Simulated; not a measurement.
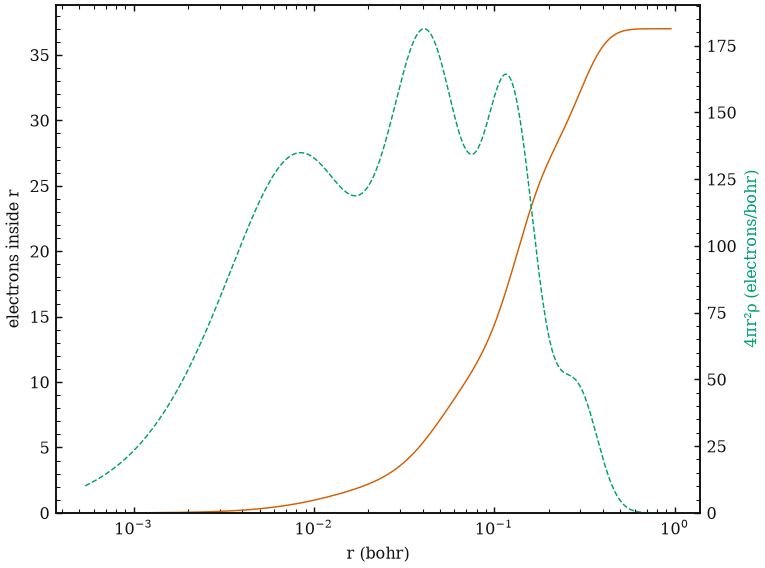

The Np⁵⁶⁺ ion; electrons: [Kr] 4d1 (high spin). Theory: scalar-relativistic Kohn-Sham, LDA (Slater exchange, VWN5 correlation), spin-polarised, spherical densities, finite nucleus (computed with the in-house radial solver).

```
Z 93
configuration [Kr] 4d1
relativity scalar-relativistic
functional lda,vwn5
spin polarised
nucleus finite rms 5.7436 fm
c 137.035999084
```

The plot shows the number of electrons inside radius r (solid) and the radial density 4πr²ρ (dashed).

Question: Describe it and give its main numbers.

Answer: The count levels off at 37 electrons. Half of them lie within 0.125 bohr, 90 % within 0.324 bohr and 99 % within 0.477 bohr. The radial density has minima at 0.0169 and 0.0749 bohr, where the count stands at 1.8 and 10.8; these part the shells that the density resolves.

Time and hardware: the run behind this took 0.19 s (wall time) on one thread (processor not recorded).
